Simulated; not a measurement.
Single-point calculation, with input and output: SrTiO2

- system: SrTiO2 (P6/mmm, 4 atoms in the cell)
- method: DFT PBE, scalar-relativistic, plane waves, PAW, spin-polarised

The structure was made by a generator, so it may or may not be a known phase. Figures and captions count atoms from 1; the log counts them from 0 in places.

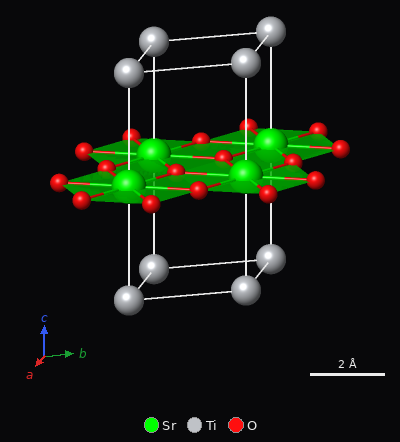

**Figure 1.** The input geometry (polyhedral view of the cell of the calculation, seen slightly off an axis; polyhedra are completed across the faces of the cell).

## The input
```yaml
crystal:
  lattice:
    - [3.33987579, 0.0, 0.0]
    - [-1.66993789, 2.89241728, 0.0]
    - [0.0, 0.0, 6.38090597]
  atoms:
    - { symbol: Sr, position: [0.0, 0.0, 0.5] }
    - { symbol: Ti, position: [0.0, 0.0, 0.0], spin: 1.0 }
    - { symbol: O, position: [0.33333333, 0.66666667, 0.5] }
    - { symbol: O, position: [0.66666667, 0.33333333, 0.5] }
basis:
  ecutwfc: 420
kpoints:
  mp_grid: { grid: [6, 6, 4] }
hamiltonian:
  xc: pbe
scf:
  occupations: { method: gaussian, width: 0.1 }
  lower_state_search: "off"
output:
  forces: true
  stress: true
  eigenvalues: true
  populations: true
magnetization:
  spin_polarized: true
```

Launch command:
```bash
dft run input.yaml --threads 1 --pin off --max-ram 2560MiB --backend cpu --events-out ev --progress --plain --runs-dir out
```

## Log
```
Engine: dft, x86_64-unknown-linux-gnu
Pseudopotentials: kind: paw
Pseudopotential: Sr, paw, valence charge 10, recommended cutoff 420 eV (normal), Sr.paw
Pseudopotential: Ti, paw, valence charge 12, recommended cutoff 420 eV (normal), Ti.paw
Pseudopotential: O, paw, valence charge 6, recommended cutoff 420 eV (normal), O.paw
Functional definition: PBE
  parameter kappa = 0.804
  parameter beta = 0.06672455060314922
  exchange = pbe_x(kappa = kappa, mu = beta*pi^2/3)
  correlation = pbe_c(beta = beta)
Crystal: 4 atoms, lattice volume = 61.642 Å³
Basis set: ecut = 420 eV, 1209 PW (Γ), exchange–correlation on 48×48×90 points (8 copies of the dense FFT grid, shifted against one another)
Bands: 22, of which v1, the nominal top of the filled ones, is band 17 counted from 1 (16 counted from 0)
Symmetry: 24 space group operations
Space group: P6/mmm (ITA 191), of the structure as read, at distance tolerance 4.0e-5 Å
Magnetic group: BNS 191.233 (UNI 1463), of the structure as read, at distance tolerance 4.0e-5 Å
k-points: 21 of 144
Non-local potential: Sr, projectors of the file, l = 0: 3, l = 1: 2, l = 2: 2
Non-local potential: Ti, projectors of the file, l = 0: 3, l = 1: 2, l = 2: 3, l = 3: 1
Non-local potential: O, projectors of the file, l = 0: 2, l = 1: 2, l = 2: 1
PAW form: soft (Blöchl's): semilocal exchange-correlation on the pseudo side does not see the compensation charge
PAW one-centre angular grid: Sr, 110 points (default); XC on 64 Gauss nodes
PAW one-centre angular grid: Ti, 590 points (default); XC on 64 Gauss nodes
PAW one-centre angular grid: O, 110 points (default); XC on 64 Gauss nodes
Initial density: superposition of atomic densities (chi_scale 0.1, normalization cell, long waves kept (reshape's long-wave potential 0.49 eV rms))
Starting moments: Σ|m| = 1 μB on 1 of 4 sites
Initial wavefunctions: pseudopotential atomic-orbital guess
Functional: x = pbe(κ = 0.804, μ = 0.2195149727645171), c = pbe(β = 0.06672455060314922)
SCF iter   1: F=—  HF=-7170.655851 eV  |F-HF|=—  |Δ(HF+E_count)|=         —  Δρ=1.99e-1 (↑1.99e-1 ↓1.31e-1)  dr2=1.74e2  dr2_m=1.25e0  M=2.571 μB ∫|m|=2.578 μB  β_m=1.00  ethr=3.10e-3  ⟨swp⟩=6.3  Hψ=5181  notcnv=0
preconditioner: auto → Kerker (q_TF=auto, 2.471 Å⁻¹)  [metal: Δε(μ)=0.011 eV  Ē_g=8.510 eV  σ=0.100 eV  W_gap=0.06  n_scr=22 (ndim 8)  ℏωp=23.2 eV  f_vac=0.000  D(μ)=9.79/eV (n_scr^D=148)]
spin=Collinear: Kerker preconditioning applied to the charge; magnetization (m = ρ↑ − ρ↓) channel mixes plain (no charge-response kernel on spin).
SCF iter   2: F=—  HF=-7170.566174 eV  |F-HF|=—  |Δ(HF+E_count)|=   8.97e-2  Δρ=1.65e-1 (↑1.65e-1 ↓1.01e-1)  dr2=6.67e1  dr2_m=2.06e0  M=0.317 μB ∫|m|=0.317 μB  β_m=0.30  ethr=3.10e-3  ⟨swp⟩=3.5  Hψ=2466  notcnv=0  defer=10
SCF iter   3: F=—  HF=-7166.074368 eV  |F-HF|=—  |Δ(HF+E_count)|=    4.49e0  Δρ=5.92e-2 (↑5.92e-2 ↓3.56e-2)  dr2=8.38e0  dr2_m=1.95e-1  M=1.511 μB ∫|m|=1.511 μB  β_m=0.30  ethr=3.10e-3  ⟨swp⟩=2.8  Hψ=2186  notcnv=0  defer=17
SCF iter   4: F=—  HF=-7165.842328 eV  |F-HF|=—  |Δ(HF+E_count)|=   2.32e-1  Δρ=4.37e-2 (↑4.37e-2 ↓2.23e-2)  dr2=4.61e0  dr2_m=2.46e-1  M=2.594 μB ∫|m|=2.594 μB  β_m=1.00  ethr=3.10e-3  ⟨swp⟩=2.4  Hψ=2138  notcnv=0  defer=14
SCF iter   5: F=—  HF=-7165.758180 eV  |F-HF|=—  |Δ(HF+E_count)|=   8.41e-2  Δρ=2.58e-2 (↑2.58e-2 ↓1.62e-2)  dr2=2.34e0  dr2_m=2.90e-2  M=2.819 μB ∫|m|=2.819 μB  β_m=1.00  ethr=3.10e-3  ⟨swp⟩=2.0  Hψ=1363  notcnv=0  defer=15
SCF iter   6: F=—  HF=-7165.662198 eV  |F-HF|=—  |Δ(HF+E_count)|=   9.60e-2  Δρ=8.15e-3 (↑7.33e-3 ↓8.15e-3)  dr2=2.67e-1  dr2_m=4.70e-3  M=2.828 μB ∫|m|=2.828 μB  β_m=0.30  ethr=3.10e-3  ⟨swp⟩=2.1  Hψ=1207  notcnv=0  defer=20
Mixer restart at iter 6: flushing history
spin-set hold released at iteration 6 (site moments contracting): the magnetisation degrees of freedom join the quasi-Newton model from the next iteration; the mixer history was flushed
SCF iter   7: F=—  HF=-7165.666113 eV  |F-HF|=—  |Δ(HF+E_count)|=   3.91e-3  Δρ=5.44e-3 (↑4.96e-3 ↓5.44e-3)  dr2=1.36e-1  dr2_m=5.26e-3  M=2.827 μB ∫|m|=2.827 μB  β_m=0.52  ethr=7.86e-4  ⟨swp⟩=2.0  Hψ=1278  notcnv=0  defer=28
SCF iter   8: F=—  HF=-7165.677982 eV  |F-HF|=—  |Δ(HF+E_count)|=   1.19e-2  Δρ=2.49e-3 (↑2.49e-3 ↓1.95e-3)  dr2=2.23e-2  dr2_m=9.63e-4  M=2.894 μB ∫|m|=2.894 μB  β_m=0.66  ethr=4.01e-4  ⟨swp⟩=2.0  Hψ=1113  notcnv=0  defer=28
SCF iter   9: F=—  HF=-7165.681004 eV  |F-HF|=—  |Δ(HF+E_count)|=   3.02e-3  Δρ=1.43e-3 (↑1.38e-3 ↓1.43e-3)  dr2=1.96e-3  dr2_m=6.18e-4  M=2.966 μB ∫|m|=2.966 μB  β_m=0.83  ethr=6.57e-5  ⟨swp⟩=2.1  Hψ=1543  notcnv=0  defer=28
SCF iter  10: F=—  HF=-7165.683306 eV  |F-HF|=—  |Δ(HF+E_count)|=   2.30e-3  Δρ=3.15e-3 (↑3.15e-3 ↓1.10e-3)  dr2=2.15e-2  dr2_m=1.23e-3  M=3.014 μB ∫|m|=3.014 μB  β_m=0.83  ethr=5.77e-6  ⟨swp⟩=2.1  Hψ=1545  notcnv=0  defer=27
SCF iter  11: F=—  HF=-7165.682966 eV  |F-HF|=—  |Δ(HF+E_count)|=   3.40e-4  Δρ=1.81e-3 (↑1.81e-3 ↓7.80e-4)  dr2=9.08e-3  dr2_m=2.13e-4  M=3.022 μB ∫|m|=3.022 μB  β_m=0.67  ethr=5.77e-6  ⟨swp⟩=2.1  Hψ=1193  notcnv=0  defer=27
SCF iter  12: F=—  HF=-7165.682688 eV  |F-HF|=—  |Δ(HF+E_count)|=   2.78e-4  Δρ=8.46e-4 (↑8.46e-4 ↓2.15e-4)  dr2=1.58e-3  dr2_m=8.26e-5  M=3.032 μB ∫|m|=3.032 μB  β_m=0.84  ethr=5.77e-6  ⟨swp⟩=1.0  Hψ=931  notcnv=0  defer=27
SCF iter  13: F=—  HF=-7165.682701 eV  |F-HF|=—  |Δ(HF+E_count)|=   1.22e-5  Δρ=8.49e-4 (↑8.49e-4 ↓1.49e-4)  dr2=1.61e-3  dr2_m=7.30e-5  M=3.039 μB ∫|m|=3.039 μB  β_m=0.92  ethr=4.65e-6  ⟨swp⟩=1.0  Hψ=894  notcnv=0  defer=27
SCF iter  14: F=—  HF=-7165.682642 eV  |F-HF|=—  |Δ(HF+E_count)|=   5.83e-5  Δρ=2.13e-4 (↑2.13e-4 ↓2.09e-5)  dr2=6.42e-5  dr2_m=7.17e-6  M=3.043 μB ∫|m|=3.043 μB  β_m=0.82  ethr=4.65e-6  ⟨swp⟩=1.0  Hψ=894  notcnv=0  defer=27
SCF iter  15: F=—  HF=-7165.682653 eV  |F-HF|=—  |Δ(HF+E_count)|=   1.03e-5  Δρ=3.15e-5 (↑3.15e-5 ↓1.03e-5)  dr2=7.15e-7  dr2_m=2.26e-7  M=3.043 μB ∫|m|=3.043 μB  β_m=0.91  ethr=1.89e-7  ⟨swp⟩=1.0  Hψ=914  notcnv=0  defer=28
iter 16 met the thresholds in force, and the SCF goes on: an eigenvalue changes by 0.80 meV, over its tolerance of 0.50 meV (output.eigenvalues, Limitations)
SCF iter  16: F=-7165.682653 eV  HF=-7165.682653 eV  |F-HF|=3.56e-8  |Δ(HF+E_count)|=   1.04e-9  Δρ=3.98e-6 (↑1.94e-6 ↓3.98e-6)  dr2=5.23e-8  dr2_m=2.46e-9  M=3.042 μB ∫|m|=3.042 μB  β_m=0.96  ethr=2.94e-10  ⟨swp⟩=5.7  Hψ=3912  notcnv=0
iter 17 met the thresholds in force, and the SCF goes on: an eigenvalue changes by 1.32 meV, over its tolerance of 0.50 meV (output.eigenvalues, Limitations)
SCF iter  17: F=-7165.682653 eV  HF=-7165.682653 eV  |F-HF|=8.90e-8  |Δ(HF+E_count)|=   1.00e-8  Δρ=5.58e-6 (↑5.58e-6 ↓3.69e-6)  dr2=9.34e-8  dr2_m=2.67e-9  M=3.042 μB ∫|m|=3.042 μB  β_m=1.00  ethr=1.54e-10  ⟨swp⟩=2.3  Hψ=3005  notcnv=0
Mixer restart at iter 17: flushing history
SCF iter  18: F=-7165.682615 eV  HF=-7165.682655 eV  |F-HF|=3.98e-5  |Δ(HF+E_count)|=   1.80e-6  Δρ=1.27e-4 (↑1.27e-4 ↓3.31e-5)  dr2=4.16e-5  dr2_m=1.36e-6  M=3.042 μB ∫|m|=3.042 μB  β_m=1.00  ethr=1.54e-10  ⟨swp⟩=2.4  Hψ=1684  notcnv=0  κ⁻¹=1.0e0(r=1)
SCF iter  19: F=-7165.682653 eV  HF=-7165.682653 eV  |F-HF|=1.17e-8  |Δ(HF+E_count)|=   1.81e-6  Δρ=3.35e-6 (↑3.35e-6 ↓5.60e-7)  dr2=1.33e-8  dr2_m=1.31e-9  M=3.042 μB ∫|m|=3.042 μB  ethr=1.54e-10  ⟨swp⟩=2.8  Hψ=3442  notcnv=0
SCF 1 converged in 19 iterations: F = -7165.682653 eV  dr2 = 1.33e-8
  greatest PAW one-centre occupation: 0.999 electrons in one spin orbital (limit 2), on the Ti atom at site 1 (counted from 0), in its partial waves of l = 0
```

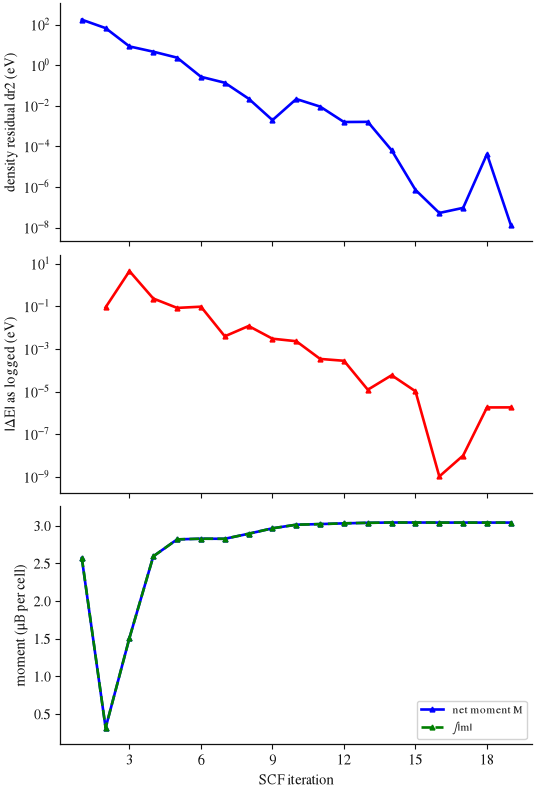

**Figure 2.** Convergence of the self-consistent field: density residual dr2, size of the energy change and magnetic moment against the SCF iteration. The residual falls unevenly and jumps up by a factor of two or more 2 times on the way down. The net moment goes from 2.6 to 3.0 μB per cell, with excursions between 0.3 and 3.0 on the way.

```
SCF converged after 19 iterations
an eigenvalue changed by more than its tolerance at an iteration that met the thresholds in force, so the SCF went on 2 times, its first undamped step at iteration 17: the last check found none over its tolerance
Magnetization: 3.0423 μB (18.5211 up, 15.4789 down)
Absolute magnetization: 3.0424 μB (∫|ρ↑−ρ↓|, with the PAW one-centre terms)
Spin contamination: 0.0102 ħ² per cell (⟨S²⟩ above its minimum at these occupations)
Per-site moments (μB) at R_I (Å): [(0.01576214038514297, 0.7954147519483853), (2.14989374389354, 1.3160618563125002), (0.036176943802809815, 0.7954147519483853), (0.036176943802809766, 0.7954147519483854)]
Free energy (F): -7165.682653 eV
Harris-Foulkes:  -7165.682653 eV  (|F-HF|=1.17e-8)
Internal energy: -7165.664421 eV  (E = F + TS)
E sigma→0 (E₀):  -7165.673537 eV
Entropy (-TS):   -0.018231 eV (-4.558 meV/atom)
Fermi energy:    9.743717 eV
--- Per-component energies (eV) ---
  E_band       = -255.636878
  E_kinetic    = 904.579070
  E_local      = -2907.047568  (includes V_loc(G=0)·N_el)
  E_nonlocal   = 317.115815
  E_hartree    = 1100.000802
  E_xc         = -426.612892
  E_vxc        = -483.630757  (∫ρ·V_xc dr)
  E_paw        = -4061.475302  (= ΣΔE_a)
  E_vpaw       = -286.662030  (= ΣTr[D̂ρ^β])
  E_aug_tail   = 0.004917  (compensation charges beyond the density's cutoff)
  E_ewald      = -2092.229263
  E_smearing   = -0.018231  (= −TS)
  E_closure    = -0.000000  (closes the sum)
  Σ components = -7165.682653   (vs F -7165.682653, Δ=0.00e0)
--- Forces (eV/Å), atoms counted from 1 ---
  atom   1  Sr     0.00000000     0.00000000     0.00000000
  atom   2  Ti    -0.00000000    -0.00000000     0.00000000
  atom   3  O     -0.00000000    -0.00000000     0.00000000
  atom   4  O      0.00000000     0.00000000    -0.00000000
  max |Σ_I F_I| component: 1.39e-17 eV/Å
--- Stress (GPa, compression-positive) ---
      100.087960       0.000000       0.000000
        0.000000     100.087960       0.000000
        0.000000       0.000000      10.679076
  P = ⅓ Tr σ = 70.2850 GPa (702.850 kbar)
--- Band table (eV; the first three rows and the last of 42) ---
  k-point 0 ↑: bands = ["-47.9630", "-24.3360", "-24.1404", "-24.1404", "-23.9143", "-9.8304", "-6.5238", "-5.9668", "-5.9668", "-5.7298", "0.9322", "0.9322", "5.3275", "5.3345", "8.1754", "8.6752", "9.8834", "9.8834", "10.7202", "10.7202", "11.4317", "12.3869"]
  k-point 1 ↑: bands = ["-47.9630", "-24.3424", "-24.1404", "-24.1404", "-23.9071", "-9.8303", "-6.5238", "-5.9670", "-5.9670", "-5.7444", "0.9323", "0.9323", "5.0085", "5.9321", "8.1741", "8.7643", "9.8816", "9.8816", "10.5097", "10.7380", "10.7380", "12.3874"]
  k-point 2 ↑: bands = ["-47.9630", "-24.3487", "-24.1404", "-24.1404", "-23.9002", "-9.8303", "-6.5238", "-5.9670", "-5.9670", "-5.7588", "0.9322", "0.9322", "4.9136", "6.3850", "8.1733", "9.0143", "9.4981", "9.8798", "9.8798", "10.7560", "10.7560", "12.3886"]
  k-point 20 ↓: bands = ["-46.1689", "-22.8935", "-22.4822", "-22.4822", "-22.4501", "-12.6812", "-12.6812", "-4.8433", "-2.0059", "-2.0059", "2.8646", "4.9814", "4.9814", "9.2010", "9.2010", "9.8950", "10.8327", "10.8327", "11.1065", "11.1065", "12.1500", "14.4893"]
--- Löwdin populations: 4 sites ---
  site symbol       q [e]    m [muB]
     0     Sr      8.0319     0.1109
     1     Ti     11.7585     2.6977
     2      O      6.8215     0.0378
     3      O      6.8215     0.0378
  spilling = 0.016668 (of n_electrons = 34.000000)
```

## File populations.tsv
```
# site	symbol	l	j	q_up	q_dn
# orbitals = lowdin
# n_electrons = 34.000000
# spilling = 0.016668
0	Sr	0_4S	-	0.965886	0.963096
0	Sr	0_5S	-	0.268544	0.168845
0	Sr	1_4P	-	2.836975	2.828521
1	Ti	0_3S	-	0.984771	0.984155
1	Ti	0_4S	-	0.611916	0.424103
1	Ti	1_3P	-	2.998041	2.995368
1	Ti	2_3D	-	2.633374	0.126771
2	O	0_2S	-	0.964854	0.958541
2	O	1_2P	-	2.464762	2.433308
3	O	0_2S	-	0.964854	0.958541
3	O	1_2P	-	2.464762	2.433308
```

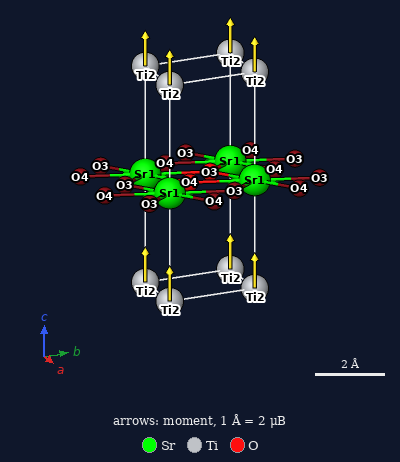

**Figure 3.** Magnetic moments of the sites as yellow arrows (ball-and-stick view of the cell of the calculation, seen slightly off an axis; neighbours outside the cell are drawn fainter; atoms are numbered from 1 in the order of the input); small moments hardly show. The run is collinear, so the axis drawn is arbitrary. Site moments: Ti2 (2.15 μB). They are counted near the atoms and needn't add up to the moment of the cell.

## Summary

```tsv
quantity	value
outcome	converged
space group (tolerance 0.01 Å)	P6/mmm (191)
electrons treated	34
free energy	−7165.6827 eV
Fermi energy	9.744 eV
gap on the k-point mesh	none (metallic)
net moment of the cell	3.04 μB
integrated absolute moment	3.04 μB
pressure	70.28 GPa
largest force (length of the vector)	under 0.001 eV/Å
hardware	1 thread of Intel Xeon (Sapphire Rapids), 32 GiB of memory available, shared host
wall time	7.6 s
peak memory	0.41 GiB
```
